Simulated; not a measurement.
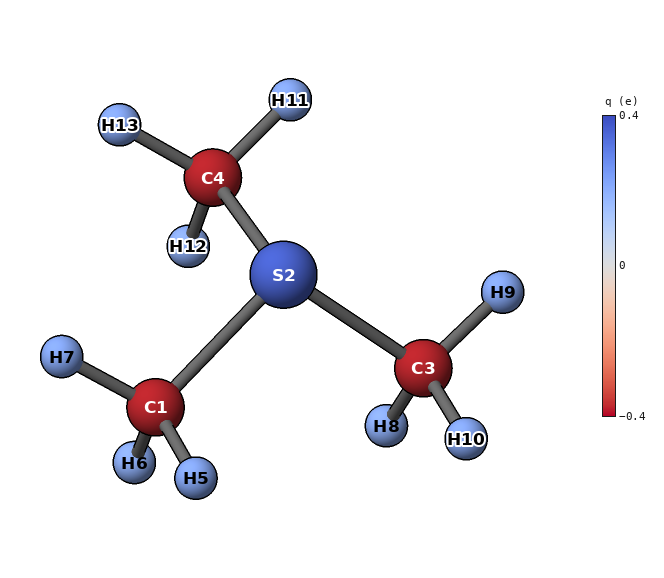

Atoms are coloured by their Mulliken charges. The species has charge +1 and is a spin singlet. Computed geometry: PBE0-D4/def2-TZVP optimisation. No frequency run is at hand to confirm it as a minimum. Level of theory: RKS PBE0-D4/def2-TZVP.

Give the Mulliken charges atom by atom.

```csv
atom,value (e)
C1,−0.37
S2,0.35
C3,−0.37
C4,−0.37
H5,0.20
H6,0.19
H7,0.20
H8,0.19
H9,0.20
H10,0.20
H11,0.20
H12,0.19
H13,0.20
```

Mulliken values depend strongly on the basis set and can even reverse the polarity of a bond.

The PBE0-D4/def2-TZVP relaxation behind this (13 atoms in its input) needed 2.5 s on one NVIDIA H100 GPU, with 11 threads (processor not recorded). The program was a development build.
